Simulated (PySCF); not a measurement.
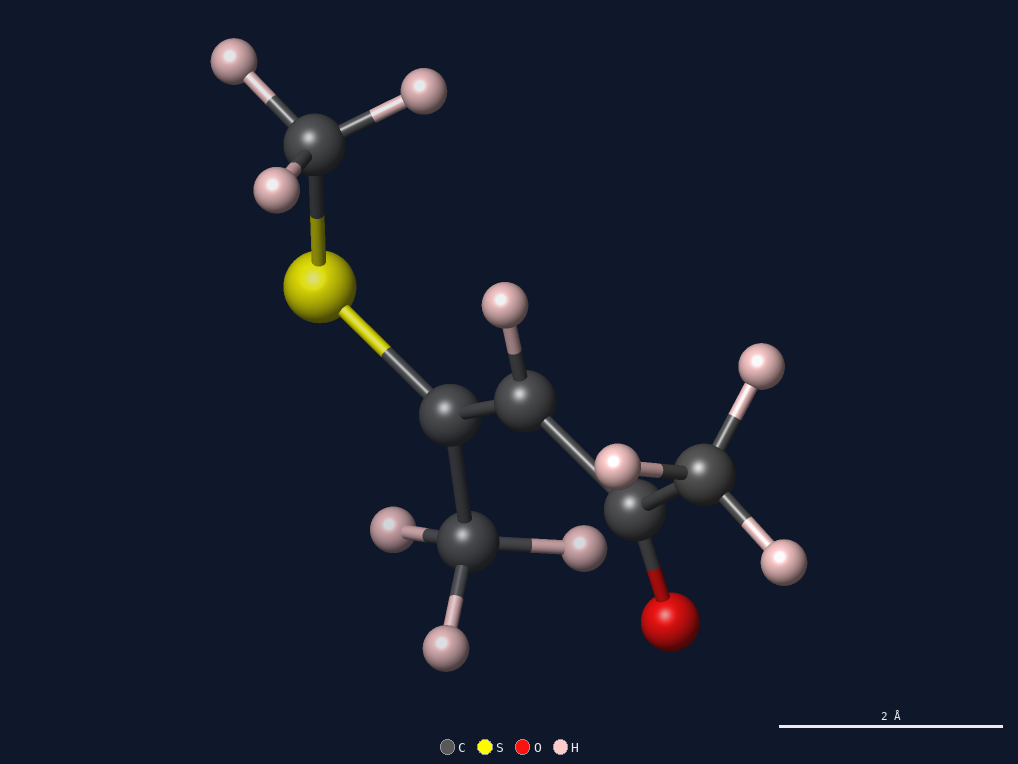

Figure made from data computed with PySCF.

The picture shows a molecular structure as a ball-and-stick model. Every bond is drawn as one stick, whatever its order.

### Give the formula.

C₆H₁₀OS, 18 atoms: 6 carbon, 10 hydrogen, 1 oxygen and 1 sulfur.

### Does it have rings?

It has no ring.

The PBE0-D3(BJ)/def2-SVP geometry optimisation behind this (18 atoms in its input) took 81 s on one thread (processor not recorded).
